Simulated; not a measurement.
Input file:

```
crystal:
  periodic: [false, false, false]
  atoms:
    - {symbol: Hf, position_ang: [-0.464166, -0.471040, 0.369214]}
    - {symbol: Cl, position_ang: [0.919464, 1.275340, -1.653735]}
    - {symbol: Cl, position_ang: [-0.058669, -2.086911, -1.267208]}
    - {symbol: Cl, position_ang: [-1.064359, -1.645912, 2.271162]}
    - {symbol: Cl, position_ang: [-2.194397, 1.051551, -0.003031]}
    - {symbol: H, position_ang: [1.801822, 1.578062, -0.771692]}
    - {symbol: H, position_ang: [1.060304, 0.298811, 1.055190]}
basis:
  gaussian: {orbitals: def2-TZVPP}
hamiltonian: {xc: pbe0, dispersion: d4}
output: {orbitals: {seedname: orbitals}}
```

Command:

```sh
dft run in.yaml --threads 8 --pin off --events-out ev --progress --plain --max-ram 19148MiB
```

The product side of a reaction path; geometry: PBE0-D4/def2-TZVP; core potentials replace the inner electrons of Hf.

Theory: RKS PBE0-D4/def2-TZVPP.

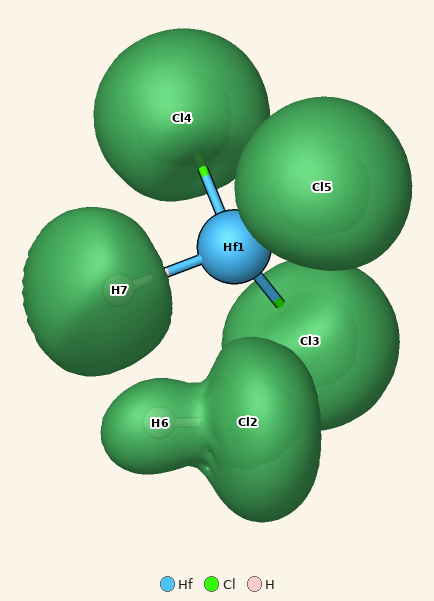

Cl3HHf···HCl. Isosurface of the electron localisation function at 0.75 (green), seen at an oblique angle. Core shells and regions of very low density are left out.

**Identify the bonds, lone pairs and shells in this picture.**

At this value the surface marks out one region around a hydrogen nucleus, three regions wrapped around Cl (the valence shell of each) and one joined region spread over several atoms (Cl, H), in which their bonds and any lone pairs are merged.

Values along some short contacts:
Hf1···Cl2 (3.01 Å): the ELF peaks at about 0.90 in the valence shell of Cl, 0.9 Å from its nucleus, and is about 0.15 at the midpoint. Hf–Cl (2.31 Å): the ELF peaks at about 0.85 in the valence shell of Cl, 0.8 Å from its nucleus, and is about 0.40 at the midpoint.

Time and hardware: the PBE0-D4/def2-TZVPP run behind this (7 atoms in its input) took 2.9 s on 8 threads of Arm Neoverse V1. The host was shared, so the time is rough. The program was a development build.
